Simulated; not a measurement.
# 1 ML Fe on W(110), 2 substrate layers: which magnetic order is lowest, part 2 of 2

Wanted: the moments of 1 ML Fe on W(110), 2 substrate layers and the energy of each order that was tried.

Plane-wave spin-polarised DFT; first run at r²SCAN; each input names its own settings.

So far, largest site moment (μB): step 2 (start 1: ferro +) 3.08.

In doubt: couplings from runs with rigid moments are approximate, which bears on exchange couplings and what follows from them.

### Step 3. Start 2: antiferro q=(1/2,1/2,0) +− (continued)

Level of this step: r²SCAN; plane-wave spin-polarised DFT, collinear, PAW, self-consistent single point; PAW set soft_1.

Site moment by atom:

| atom | site moment (μB) |
| --- | --- |
| W1 | 0.07 |
| W2 | -0.07 |
| W3 | -0.14 |
| W4 | 0.14 |
| Fe5 | 2.99 |
| Fe6 | -2.99 |

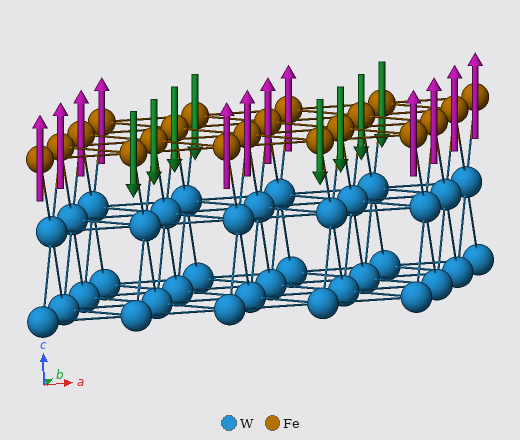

Site moment as arrows, the longest 2.99 μB. Up and down stand for the sign. Arrows give size and sign along the axis of quantisation, drawn up and down the page. The two directions have two colours. 2×3×1 cells are drawn. Some periodic images of atoms are drawn too.

The run ends antiferromagnetic, with moments up to 2.99 μB, 39.5 meV an atom above the first run in free energy.

### Step 4. Run 3 (antiferro q=(0,1/2,0) +−)

The density is converged from the given moments; the state reached depends on that start.

The cell is doubled to 6 atoms to hold this order.

This run holds the same structure in another cell (a 5.481 → 2.741 Å, b 3.165 → 5.481 Å, γ 54.7 → 109.5°).

The input, input.yaml:

```yaml
crystal:
  lattice:
    - [1.582345, -2.237774, 0.0]
    - [3.16469, 4.475548, 0.0]
    - [0.0, 0.0, 18.338947]
  atoms:
    - { symbol: W, position: [0.0, 0.0, 0.381701] }
    - { symbol: W, position: [0.0, 0.5, 0.381701] }
    - { symbol: W, position: [0.5, 0.25, 0.503724] }
    - { symbol: W, position: [0.5, 0.75, 0.503724] }
    - { symbol: Fe, position: [0.0, 0.0, 0.618299], spin: 2.8 }
    - { symbol: Fe, position: [0.0, 0.5, 0.618299], spin: -2.8 }
magnetization:
  spin_polarized: true
kpoints:
  mp_grid: { grid: [14, 7, 1] }
hamiltonian:
  xc: r2scan
  pseudopotentials: { kind: paw, paw: { folder: soft_1 } }
scf:
  occupations: { method: fermi_dirac, width: 0.1 }
  lower_state_search: "off"
checkpoint:
  write: ground.run
  compress: false
  write_wavefunctions: false
  write_every: 100000
```

Started as:

```bash
$ dft run input.yaml --threads 4 --pin off --max-ram 8192MiB --backend cpu --events-out ev --progress --plain --runs-dir out
```

Numbers of over 12 decimals in the logs are rounded to 6 here.

What it wrote:

```text
[...]
Crystal: 6 atoms, lattice volume = 259.748 Å³
Basis set: ecut = 500 eV, 6531 PW (Γ), exchange–correlation on 80×160×540 points (64 copies of the dense FFT grid, shifted against one another)
Bands: 57, of which v1, the nominal top of the filled ones, is band 44 counted from 1 (43 counted from 0)
Symmetry: 2 space group operations
[...]
k-points: 50 of 98
[...]
Per-site moments (μB) at R_I (Å): [(-0.043359, 1.130539), (0.043359, 1.130539), (-5.542808259562137e-17, 1.085023), (-6.615817986575595e-17, 1.085023), (3.061385, 1.085023), (-3.061385, 1.085023)]
Free energy (F): -50558.808783 eV
[...]
Internal energy: -50558.655869 eV  (E = F + TS)
E sigma→0 (E₀):  -50558.732326 eV
Entropy (-TS):   -0.152914 eV (-25.486 meV/atom)
Fermi energy:    4.151324 eV
[...]
[key lines of the parts left out:]
SCF converged after 22 iterations
Magnetization: 0.0000 μB (44.0000 up, 44.0000 down)
```

The job ended after 94 s (4 threads of AMD EPYC 7R43, shared host; peak memory 1.7 GiB; 5.9 min of CPU time).

Site moment by atom:

| atom | site moment (μB) |
| --- | --- |
| W1 | -0.04 |
| W2 | 0.04 |
| W3 | 0.00 |
| W4 | 0.00 |
| Fe5 | 3.06 |
| Fe6 | -3.06 |

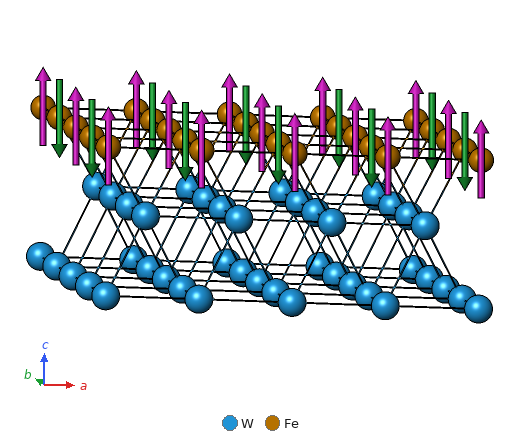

Site moment as arrows, the longest 3.06 μB. Up and down stand for the sign. Arrows give size and sign along the axis of quantisation, drawn up and down the page. The two directions have two colours. 4×2×1 cells are drawn. Some periodic images of atoms are drawn too.

The run ends antiferromagnetic, with moments up to 3.06 μB, 4.42 meV an atom above the first run in free energy.

### Step 5. Energies of the orders

Lowest of the starts tried; no proof of the ground state. Ranking, by row:

| typed order | final state | order kept | energy over the lowest (meV an atom) | energy (meV a magnetic atom) | largest moment (μB) | net moment (μB a cell) | atoms |
| --- | --- | --- | --- | --- | --- | --- | --- |
| ferro + | ferromagnetic | yes | 0 | 0 | 3.084 | 2.951 | 3 |
| antiferro q=(0,1/2,0) +- | antiferromagnetic | yes | 4.416 | 13.25 | 3.061 | 0 | 6 |
| antiferro q=(1/2,1/2,0) +- | antiferromagnetic | yes | 39.54 | 118.6 | 2.987 | 0 | 6 |

### Step 6. Check by the couplings

Couplings from a run on the lowest state (rigid moments), for some of the shells:

| pair | distance (Å) | mean J (meV) | range within the shell (meV) |
| --- | --- | --- | --- |
| Fe–Fe | 2.74 | 22.8 | 0 |
| Fe–Fe | 3.16 | -9.30 | 0 |
| Fe–Fe | 4.48 | 1.58 | 0 |
| Fe–Fe | 5.25 | 3.70 | 0 |
| Fe–Fe | 5.48 | -1.59 | 0 |
| Fe–Fe | 6.33 | 0.645 | 0 |
| Fe–Fe | 6.90 | -0.564 | 0 |
| Fe–Fe | 7.75 | 0.847 | 0 |

With E = −Σ J e·e over ordered pairs, summed pair by pair out to 8.22 Å, the orders cost (meV a magnetic atom):

| typed order | self-consistent | from the couplings |
| --- | --- | --- |
| ferro + | 0.0 | 0.0 |
| antiferro q=(0,1/2,0) +- | 13.2 | 76.4 |
| antiferro q=(1/2,1/2,0) +- | 118.6 | 200.9 |

### Step 7. Results

```yaml
lowest_state_found: ferromagnetic (typed ferro +)
largest_site_moment_in_that_state: 3.08 μB
net_moment_a_cell_in_that_state: 2.95 μB
next_state: antiferromagnetic, 13.2 meV a magnetic atom higher
```

In words: Of the runs that finished, the ferromagnetic state from the start «ferro +» lies lowest, with moments up to 3.08 μB, 13 meV a magnetic atom below the next, an antiferromagnetic state. The moments on Fe change by no more than 4 % between the orders, so they keep their size. The couplings rank the orders as the self-consistent runs do; the largest miss is 82.3 meV, on an order at 119 meV. These are free energies at a smearing of 0.1 eV.

What this leaves open: Only free energies at a smearing of 0.1 eV are compared; with states at the Fermi level the differences shift at zero width. Only the starts of this study were tried, which is no proof of the ground state: further patterns and wavevectors are not in the ranking. The program's own search for lower states was off in the run that this rests on.

[Logs and program files are shortened in this print: banners, set-up blocks, solver, clock and traceback lines can be left out without a mark of their own.]

[Logs are printed without paths, hosts, clocks, repeated set-up lines and the standing remarks that a program may print on its own settings, such as how far it seeks lower states.]

[Hosts, paths, dates, database ids (printed as entryN), source tags and the programs' standing remarks are cut or masked in the printed files.]

[Where a cell is said to come from a database of computed structures, the database is the Materials Project.]
